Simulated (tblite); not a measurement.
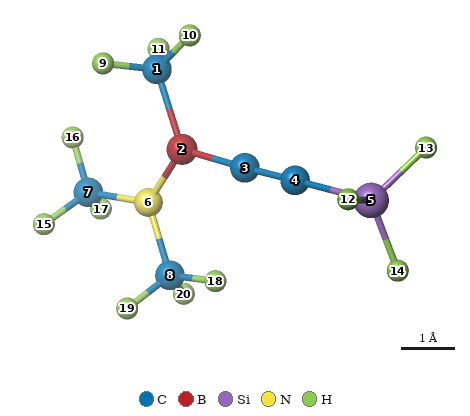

*The input geometry (ball-and-stick view, seen at a tilt; atoms are numbered from 1 in the order of the input).*

Bond lengths as drawn: B–C 1.52 to 1.59 Å, B–N 1.39 Å, C–C 1.21 Å, C–H 1.09 to 1.10 Å, C–N 1.44 to 1.45 Å, C–Si 1.84 Å and H–Si 1.47 Å.

## Run report: C$_{5}$H$_{12}$BNSi, frequency calculation

- system: C$_{5}$H$_{12}$BNSi, SMILES CB(C#C[SiH3])N(C)C
- method: GFN2-xTB harmonic vibrations, gas phase (tblite 0.8.0)

It belongs to a series of runs on one base structure; here: H on B replaced by NMe2.

### Input file
```
{"job": {"kind": "ir", "xc": "GFN2-xTB", "basis": "xTB"}, "charge": 0, "multiplicity": 1}
C     -0.485782     1.076441    -2.266458
B     -0.293753     0.322341    -0.874291
C      1.121848     0.072276    -0.371451
C      2.264514    -0.106208    -0.004602
Si     3.993543    -0.383801     0.569259
N     -1.369803    -0.106701    -0.107424
C     -2.757513     0.068728    -0.462545
C     -1.226570    -0.791655     1.156886
H     -1.037804     2.007820    -2.144105
H      0.467781     1.326527    -2.725366
H     -1.038400     0.469058    -2.982291
H      4.531214     0.884306     1.073799
H      4.799425    -0.870168    -0.555361
H      3.982059    -1.380613     1.647596
H     -3.278819     0.645450     0.309028
H     -2.844511     0.593115    -1.408646
H     -3.255237    -0.903002    -0.550363
H     -0.172173    -0.912604     1.392572
H     -1.707469    -0.221348     1.958712
H     -1.697700    -1.779284     1.112925
```

The first line tells a small driver script what to run in tblite; the rest is the geometry in Å.

Hardware: 1 CPU thread, shared host.

Command:
```bash
OMP_NUM_THREADS=1 python <driver script> task.json out
```

### Output
```
mode    cm-1     km/mol
  1     -17.4      0.02
  2      61.3      0.67
  3      65.0      0.79
  4     117.4      0.11
  5     136.3      0.84
  6     146.3      0.08
  7     171.3      0.04
  8     195.7      1.24
  9     234.3      0.97
 10     249.7      0.01
 11     332.7      1.87
 12     338.1      1.38
 13     381.8      1.57
 14     462.1      1.19
 15     469.9     13.21
 16     537.1     86.03
 17     537.9     85.67
 18     539.3     11.57
 19     752.5     36.39
 20     790.5    194.37
 21     796.5    180.21
 22     800.0    554.20
 23     860.2     69.38
 24     877.5     23.97
 25     986.1      2.13
 26    1049.4      8.43
 27    1089.3      0.03
 28    1136.1     98.83
 29    1139.0      1.67
 30    1168.2    151.83
 31    1221.2     61.40
 32    1390.9      9.96
 33    1410.6      0.89
 34    1415.6     22.56
 35    1457.4    116.43
 36    1473.8      0.06
 37    1483.7     10.26
 38    1486.7      4.52
 39    1509.8      2.33
 40    1515.9      0.66
 41    1519.0     88.36
 42    2212.7    439.66
 43    2226.3    457.38
 44    2237.1    194.82
 45    2245.6     22.53
 46    2922.2     81.37
 47    2924.1     14.78
 48    2945.8     16.98
 49    2952.6    140.59
 50    3002.4     51.10
 51    3010.8     40.67
 52    3042.3     31.49
 53    3045.1     14.89
 54    3068.4     16.58
```

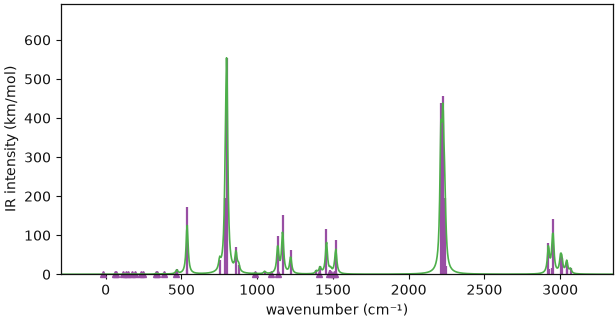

*Harmonic infrared spectrum, unscaled: sticks (degenerate modes added up, dark ones marked on the axis) with a Lorentzian envelope of 16 cm⁻¹ full width, scaled to the tallest stick; imaginary modes are drawn at negative wavenumbers.*

54 modes from 17i to 3068 cm⁻¹, 1 imaginary beyond 8i (17i cm⁻¹): not a clean minimum; so soft a mode can be a shallow saddle, an incomplete relaxation or noise of the force constants. The strongest line is at 800 cm⁻¹ (554 km/mol).

### Results in brief

```tsv
quantity	value
outcome	converged
total energy	−617.0444 eV
zero-point energy	97.4130 kcal/mol
wall time	4.1 s
peak memory	0.18 GiB
```

Hardware used: one thread of Intel Xeon at 2.5 GHz. The machine was shared with other jobs.
